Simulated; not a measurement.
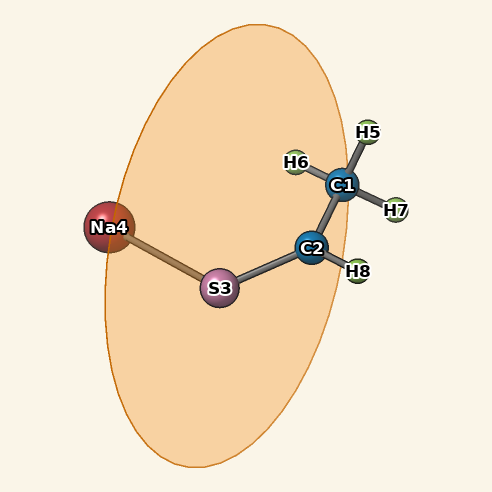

A disc through the centre of mass is drawn in. Atoms fade into the background with distance from the viewer. Charge +1, singlet. The computed structure is the end point of a PBE-D4/def2-SVP optimisation. No frequency run is at hand to confirm it as a minimum.

Question: Is the plane of the disc a mirror plane of the structure?

Answer: No. The point group is Cs, with 1 mirror plane, and this plane isn't one of its mirror planes.

Timing: the run behind this (8 atoms in its input) needed 19 s (wall time) on 2 threads of Arm Neoverse V1. The host was shared with other jobs. The program was a development build.
